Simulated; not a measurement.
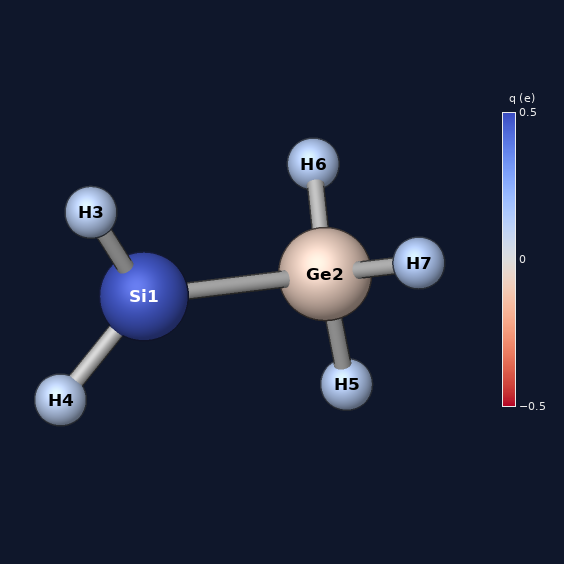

Atoms are coloured by their Mulliken charges. Charge +1, singlet. Geometry: atoms displaced at random (about 0.03 Å) from a stationary point of GFN2-xTB. Method: RKS ωB97M-V/def2-TZVPP.

Give the Mulliken charges atom by atom.

```
atom  value (e)
 Si1       0.47
 Ge2      −0.07
  H3       0.11
  H4       0.11
  H5       0.12
  H6       0.13
  H7       0.13
```

Mulliken values depend strongly on the basis set and can even reverse the polarity of a bond.

The wB97M-V/def2-TZVPP run behind this (7 atoms in its input) took 4.6 s of wall time on 4 threads (processor not recorded). The program was a development build.
